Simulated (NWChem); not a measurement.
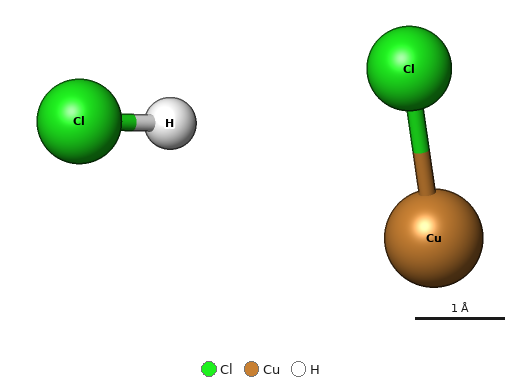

The input geometry (ball-and-stick view, seen at an oblique angle). Sticks mark near contacts.

# Single-point calculation, with input and output: CuHCl2

System: CuHCl2.
Method: B97-D/def2-SVP, RKS, dispersion own D2 (NWChem 7.3.0).

## The program's output
```
Northwest Computational Chemistry Package (NWChem) 7.3.0
             --------------------------------------------------------

           Job information
           ---------------

    nwchem branch   = 7.3.0
    use scalapack   = T
    input           = cl2cuh.nw
    prefix          = cl2cuh.
    data base       = ./cl2cuh.db
    status          = startup
    nproc           =        1

           Memory information
           ------------------

    heap     =     72089596 doubles =      550.0 Mbytes
    stack    =     72089601 doubles =      550.0 Mbytes
    global   =    144179200 doubles =     1100.0 Mbytes (distinct from heap & stack)
    total    =    288358397 doubles =     2200.0 Mbytes
    verify   = yes
    hardfail = no

           Directory information
           ---------------------

  0 permanent = .
  0 scratch   = .

                                NWChem Input Module
                                -------------------

                                      Cl2CuH
                                      ------

 Scaling coordinates for geometry "geometry" by  1.889725989
 (inverse scale =  0.529177249)

                             Geometry "geometry" -> ""
                             -------------------------

 Output coordinates in angstroms (scale by  1.889725989 to convert to a.u.)

  No.       Tag          Charge          X              Y              Z
 ---- ---------------- ---------- -------------- -------------- --------------
    1 Cl                  17.0000     0.88355000    -0.31510000     0.44440000
    2 Cu                  29.0000    -0.88355000     0.31510000    -0.44440000
    3 Cl                  17.0000    -0.97598000     0.44972000     3.77417000
    4 H                    1.0000    -0.71320000     1.24158000     2.80505000

      Atomic Mass
      -----------

      Cl                34.968850
      Cu                62.929800
      H                  1.007825

 Effective nuclear repulsion energy (a.u.)     241.1203889968

            Nuclear Dipole moment (a.u.)
            ----------------------------
        X                 Y               Z
 ---------------- ---------------- ----------------
   -52.7374524373    23.9390866179   116.4697464158

            XYZ format geometry
            -------------------
     4
 geometry
 Cl                    0.88355000    -0.31510000     0.44440000
 Cu                   -0.88355000     0.31510000    -0.44440000
 Cl                   -0.97598000     0.44972000     3.77417000
 H                    -0.71320000     1.24158000     2.80505000

 ==============================================================================
                                internuclear distances
 ------------------------------------------------------------------------------
       center one      |      center two      | atomic units |  angstroms
 ------------------------------------------------------------------------------
    2 Cu               |   1 Cl               |     3.92306  |     2.07600
    4 H                |   3 Cl               |     2.41655  |     1.27878
 ------------------------------------------------------------------------------
                         number of included internuclear distances:          2
 ==============================================================================

 Summary of "ao basis" -> "" (spherical)
 ------------------------------------------------------------------------------
       Tag                 Description            Shells   Functions and Types
 ---------------- ------------------------------  ------  ---------------------
 *                          def2-SVP                  on all atoms

                                 NWChem DFT Module
                                 -----------------

                                      Cl2CuH

                      Basis "ao basis" -> "ao basis" (spherical)
                      -----
  [basis functions not shown]

 Summary of "ao basis" -> "ao basis" (spherical)
 ------------------------------------------------------------------------------
       Tag                 Description            Shells   Functions and Types
 ---------------- ------------------------------  ------  ---------------------
 Cl                         def2-SVP                 8       18   4s3p1d
 Cu                         def2-SVP                11       31   5s3p2d1f
 H                          def2-SVP                 3        5   2s1p

 Summary of "ao basis" -> "ao basis" (spherical)
 ------------------------------------------------------------------------------
       Tag                 Description            Shells   Functions and Types
 ---------------- ------------------------------  ------  ---------------------
 Cl                         def2-SVP                 8       18   4s3p1d
 Cu                         def2-SVP                11       31   5s3p2d1f
 H                          def2-SVP                 3        5   2s1p

  Caching 1-el integrals
  itol2e modified to match energy
  convergence criterion.
  tol_rho modified to match energy
  convergence criterion.

            General Information
            -------------------
          SCF calculation type: DFT
          Wavefunction type:  closed shell.
          No. of atoms     :     4
          No. of electrons :    64
           Alpha electrons :    32
            Beta electrons :    32
          Charge           :     0
          Spin multiplicity:     1
          Use of symmetry is: off; symmetry adaption is: off
          Maximum number of iterations: 100
          AO basis - number of functions:    72
                     number of shells:    30
          Convergence on energy requested:  1.00D-08
          Convergence on density requested:  1.00D-05
          Convergence on gradient requested:  5.00D-04

              XC Information
              --------------
                   Becke 97-D Method XC Functional
                  Becke 1997-D Exchange Functional  1.000
                Becke 1997-D Correlation Potential  1.000

             Grid Information
             ----------------
          Grid used for XC integration:  fine
          Radial quadrature: Mura-Knowles
          Angular quadrature: Lebedev.
          Tag              B.-S. Rad. Rad. Pts. Rad. Cut. Ang. Pts.
          ---              ---------- --------- --------- ---------
          Cl                  1.00      123          13.0       770
          Cu                  1.35      140          10.0       974
          H                   0.35       60          12.0       590
          Grid pruning is: on
          Number of quadrature shells:   446
          Spatial weights used:  Erf1

          Convergence Information
          -----------------------
          Convergence aids based upon iterative change in
          total energy or number of iterations.
          Levelshifting, if invoked, occurs when the
          HOMO/LUMO gap drops below (HL_TOL):  1.00D-02
          DIIS, if invoked, will attempt to extrapolate
          using up to (NFOCK): 10 stored Fock matrices.

                    Damping( 0%)  Levelshifting(0.5)       DIIS
                  --------------- ------------------- ---------------
          dE  on:    start            ASAP                start
          dE off:    2 iters        100 iters           100 iters

      Screening Tolerance Information
      -------------------------------
          Density screening/tol_rho:  1.00D-11
          AO Gaussian exp screening on grid/accAOfunc:  18
          CD Gaussian exp screening on grid/accCDfunc:  20
          XC Gaussian exp screening on grid/accXCfunc:  20
          Schwarz screening/accCoul:  1.00D-09

      Dispersion Parameters
      ---------------------

          s6 scale factor :        1.250000000000
              vdW contrib :       -0.002071177972

      Superposition of Atomic Density Guess
      -------------------------------------

 Sum of atomic energies:       -2557.83154337

      Non-variational initial energy
      ------------------------------

 Total energy =   -2557.682255
 1-e energy   =   -4033.640402
 2-e energy   =    1234.837758
 HOMO         =      -0.429137
 LUMO         =      -0.167268

   Time after variat. SCF:      0.3

     ---------------------------------------------
      Total Density - Mulliken Population Analysis
     ---------------------------------------------

    Atom       Charge   Shell Charges
 -----------   ------   -------------------------------------------------------
    1 Cl  17    17.43   2.00  1.99  1.22  0.71  5.94  2.15  3.40  0.01
    2 Cu  29    28.57   2.00  2.00  2.00  0.49 -0.03  6.00  6.01  0.11  8.43  1.56  0.00
    3 Cl  17    17.31   2.00  1.99  1.22  0.71  5.94  2.15  3.30  0.01
    4 H    1     0.69   0.51  0.14  0.04
   Time prior to 1st pass:      0.3

 Grid_pts file          = ./cl2cuh.gridpts.0
 Record size in doubles =  12289        No. of grid_pts per rec  =   3070
 Max. records in memory =    157        Max. recs in file   = *********

           Memory utilization after 1st SCF pass:
           Heap Space remaining (MW):       36.60            36599740
          Stack Space remaining (MW):       72.09            72089076

   convergence    iter        energy       DeltaE   RMS-Dens  Diis-err    time
 ---------------- ----- ----------------- --------- --------- ---------  ------
 d= 0,ls=0.0,diis     1  -2561.7050885869 -2.80D+03  8.55D-02  1.54D+00     1.0
 d= 0,ls=0.5,diis     2  -2553.8138624126  7.89D+00  2.16D-02  6.36D+01     1.7
 d= 0,ls=0.5,diis     3  -2556.7709970957 -2.96D+00  2.68D-02  4.02D+01     2.4
 d= 0,ls=0.5,diis     4  -2558.9782200338 -2.21D+00  1.59D-02  2.50D+01     3.1
 d= 0,ls=0.5,diis     5  -2559.9152879086 -9.37D-01  1.46D-02  1.52D+01     3.9
 d= 0,ls=0.5,diis     6  -2560.6476462225 -7.32D-01  1.03D-02  7.13D+00     4.6
 d= 0,ls=0.5,diis     7  -2561.0593347827 -4.12D-01  9.17D-03  3.69D+00     5.3
 d= 0,ls=0.5,diis     8  -2561.3863755173 -3.27D-01  9.10D-03  1.70D+00     6.0
 d= 0,ls=0.5,diis     9  -2561.6066241884 -2.20D-01  8.45D-03  5.50D-01     6.7
 d= 0,ls=0.5,diis    10  -2561.7316093967 -1.25D-01  6.86D-03  8.13D-02     7.4
  Resetting Diis
 d= 0,ls=0.5,diis    11  -2561.7649602953 -3.34D-02  5.41D-03  3.12D-01     8.1
 d= 0,ls=0.5,diis    12  -2561.7574075535  7.55D-03  9.93D-03  7.59D-01     8.9
 d= 0,ls=0.5,diis    13  -2561.7200189673  3.74D-02  3.90D-03  1.55D+00     9.6
 d= 0,ls=0.5,diis    14  -2561.8107844141 -9.08D-02  2.38D-03  1.78D-01    10.4
 d= 0,ls=0.5,diis    15  -2561.8275741975 -1.68D-02  1.52D-03  1.23D-02    11.2
 d= 0,ls=0.5,diis    16  -2561.8317639169 -4.19D-03  1.16D-03  3.34D-03    11.9
 d= 0,ls=0.5,diis    17  -2561.8340960160 -2.33D-03  9.23D-04  2.70D-03    12.7
 d= 0,ls=0.5,diis    18  -2561.8355420914 -1.45D-03  7.70D-04  3.87D-03    13.4
 d= 0,ls=0.5,diis    19  -2561.8366662883 -1.12D-03  6.24D-04  3.26D-03    14.1
 d= 0,ls=0.5,diis    20  -2561.8374802724 -8.14D-04  5.31D-04  2.40D-03    14.9
 d= 0,ls=0.5,diis    21  -2561.8380821644 -6.02D-04  4.47D-04  1.53D-03    15.6
 d= 0,ls=0.5,diis    22  -2561.8385077389 -4.26D-04  3.81D-04  9.91D-04    16.3
 d= 0,ls=0.5,diis    23  -2561.8388067668 -2.99D-04  3.26D-04  7.14D-04    17.1
 d= 0,ls=0.5,diis    24  -2561.8390320743 -2.25D-04  2.76D-04  3.73D-04    17.8
 d= 0,ls=0.5,diis    25  -2561.8391867981 -1.55D-04  2.34D-04  2.46D-04    18.5
 d= 0,ls=0.5,diis    26  -2561.8392970494 -1.10D-04  1.99D-04  1.71D-04    19.2
 d= 0,ls=0.5,diis    27  -2561.8393758325 -7.88D-05  1.69D-04  1.27D-04    19.9
 d= 0,ls=0.5,diis    28  -2561.8394328592 -5.70D-05  1.44D-04  9.42D-05    20.6
 d= 0,ls=0.5,diis    29  -2561.8394747127 -4.19D-05  1.23D-04  6.23D-05    21.3
 d= 0,ls=0.5,diis    30  -2561.8395048580 -3.01D-05  1.05D-04  4.27D-05    22.0
 d= 0,ls=0.5,diis    31  -2561.8395265916 -2.17D-05  8.95D-05  3.02D-05    22.8
 d= 0,ls=0.5,diis    32  -2561.8395423176 -1.57D-05  7.61D-05  2.16D-05    23.5
 d= 0,ls=0.5,diis    33  -2561.8395536956 -1.14D-05  6.49D-05  1.55D-05    24.2
 d= 0,ls=0.5,diis    34  -2561.8395619487 -8.25D-06  5.53D-05  1.12D-05    24.9
 d= 0,ls=0.5,diis    35  -2561.8395679491 -6.00D-06  4.72D-05  8.17D-06    25.6
 d= 0,ls=0.5,diis    36  -2561.8395723122 -4.36D-06  4.03D-05  6.00D-06    26.3
 d= 0,ls=0.5,diis    37  -2561.8395754948 -3.18D-06  3.44D-05  4.37D-06    27.0
 d= 0,ls=0.5,diis    38  -2561.8395778134 -2.32D-06  2.93D-05  3.19D-06    27.7
 d= 0,ls=0.5,diis    39  -2561.8395794995 -1.69D-06  2.51D-05  2.34D-06    28.4
 d= 0,ls=0.5,diis    40  -2561.8395807322 -1.23D-06  2.14D-05  1.71D-06    29.1
 d= 0,ls=0.5,diis    41  -2561.8395816307 -8.98D-07  1.83D-05  1.26D-06    29.9
 d= 0,ls=0.5,diis    42  -2561.8395822886 -6.58D-07  1.57D-05  9.20D-07    30.6
 d= 0,ls=0.5,diis    43  -2561.8395827702 -4.82D-07  1.35D-05  6.77D-07    31.3
 d= 0,ls=0.5,diis    44  -2561.8395831249 -3.55D-07  1.15D-05  4.87D-07    32.0
 d= 0,ls=0.5,diis    45  -2561.8395833839 -2.59D-07  9.85D-06  3.52D-07    32.7
 d= 0,ls=0.5,diis    46  -2561.8395835729 -1.89D-07  8.42D-06  2.58D-07    33.4
 d= 0,ls=0.5,diis    47  -2561.8395837112 -1.38D-07  7.19D-06  1.91D-07    34.1
 d= 0,ls=0.5,diis    48  -2561.8395838124 -1.01D-07  6.16D-06  1.43D-07    34.8
 d= 0,ls=0.5,diis    49  -2561.8395838868 -7.44D-08  5.28D-06  1.06D-07    35.5
 d= 0,ls=0.5,diis    50  -2561.8395839415 -5.48D-08  4.53D-06  7.82D-08    36.2
 d= 0,ls=0.5,diis    51  -2561.8395839818 -4.03D-08  3.89D-06  5.79D-08    36.9
 d= 0,ls=0.5,diis    52  -2561.8395840116 -2.98D-08  3.34D-06  4.20D-08    37.7
 d= 0,ls=0.5,diis    53  -2561.8395840335 -2.19D-08  2.88D-06  3.10D-08    38.4
 d= 0,ls=0.5,diis    54  -2561.8395840497 -1.62D-08  2.47D-06  2.27D-08    39.1
 d= 0,ls=0.5,diis    55  -2561.8395840616 -1.19D-08  2.12D-06  1.67D-08    39.8
 d= 0,ls=0.5,diis    56  -2561.8395840703 -8.74D-09  1.82D-06  1.23D-08    40.5

         Total DFT energy =    -2561.839584076792
      One electron energy =    -4042.301856422753
           Coulomb energy =     1364.408532962492
    Exchange-Corr. energy =     -125.064578435327
 Nuclear repulsion energy =      241.120388996769

    Dispersion correction =       -0.002071177972

 Numeric. integr. density =       64.000000523606

     Total iterative time =     40.9s

     ---------------------------------------------
      Total Density - Mulliken Population Analysis
     ---------------------------------------------

    Atom       Charge   Shell Charges
 -----------   ------   -------------------------------------------------------
    1 Cl  17    17.31   2.00  1.99  1.27  0.69  5.93  2.15  3.27  0.02
    2 Cu  29    28.68   2.00  2.00  2.00  0.66 -0.03  6.00  6.00  0.20  7.93  1.91  0.00
    3 Cl  17    17.14   2.00  1.98  1.27  0.68  5.93  2.18  3.08  0.02
    4 H    1     0.88   0.70  0.13  0.05

     -------------------------------------------
      Total Density - Lowdin Population Analysis
     -------------------------------------------

    Atom       Charge   Shell Charges
 -----------   ------   -------------------------------------------------------
    1 Cl  17    17.19   2.00  1.96  1.06  0.82  5.82  2.26  3.25  0.02
    2 Cu  29    28.80   2.00  2.00  1.96  0.52  0.14  5.99  5.90  0.40  7.75  2.14  0.00
    3 Cl  17    17.01   2.00  1.95  1.04  0.79  5.82  2.27  3.10  0.02
    4 H    1     1.00   0.60  0.28  0.12

 center of mass
 --------------
 x =  -0.84061832 y =   0.36401196 z =   1.72745645

 moments of inertia (a.u.)
 ------------------
        1524.418276723703         114.363611848909         135.506809119962
         114.363611848909        1775.741104684258         -91.351001378994
         135.506809119962         -91.351001378994         346.875013263301

     Multipole analysis of the density
     ---------------------------------

     L   x y z        total         alpha         beta         nuclear
     -   - - -        -----         -----         ----         -------
     0   0 0 0     -0.000000    -32.000000    -32.000000     64.000000

     1   1 0 0     -1.448044     25.644704     25.644704    -52.737452
     1   0 1 0      0.818740    -11.560173    -11.560173     23.939087
     1   0 0 1     -1.272588    -58.871167    -58.871167    116.469746

     2   2 0 0    -25.982167   -106.931805   -106.931805    187.881444
     2   1 1 0     -1.000502     37.270539     37.270539    -75.541580
     2   1 0 1      2.634345     84.448737     84.448737   -166.263128
     2   0 2 0    -26.369831    -30.231367    -30.231367     34.092903
     2   0 1 1      0.155695    -46.159810    -46.159810     92.475314
     2   0 0 2    -31.923826   -478.605819   -478.605819    925.287812

 Task  times  cpu:       41.2s     wall:       41.2s
 Total times  cpu:       41.2s     wall:       41.2s
```

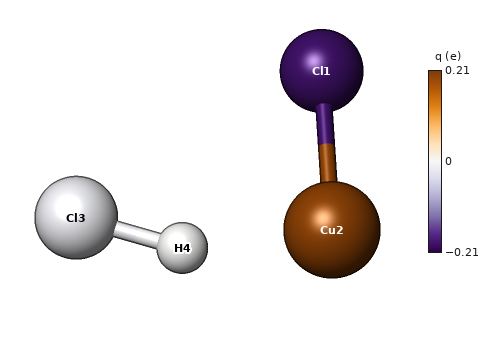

Löwdin charges, as the colour of each atom (ball-and-stick view, seen at a tilt; atoms are numbered from 1 in the order of the input). By element: Cl −0.19 to −0.01, Cu +0.20 and H 0.00 e.

This output came from the following input.

## Input file
```
start cl2cuh
title "Cl2CuH"
memory total 2200 mb
geometry noautosym nocenter noautoz
Cl       0.883550      -0.315100       0.444400
Cu      -0.883550       0.315100      -0.444400
Cl      -0.975980       0.449720       3.774170
H       -0.713200       1.241580       2.805050
end
basis spherical bse
* library def2-SVP
end
dft
xc becke97-d
grid fine
convergence energy 1e-08
iterations 100
mulliken
noprint "final vectors analysis"
end
task dft
```

Launch command:
```bash
nwchem cl2cuh.nw > cl2cuh.out
```

## Results in brief

| quantity | value |
| --- | --- |
| outcome | converged |
| total energy | −2561.839584 hartree |
| dispersion energy | −0.002071 hartree |
| basis functions | 72 |
| dipole moment | 5.32 D |
| hardware | 1 thread of Intel Xeon (Granite Rapids), 16 GiB of memory available, shared host |
| wall time | 42 s |
| peak memory | 0.11 GiB |
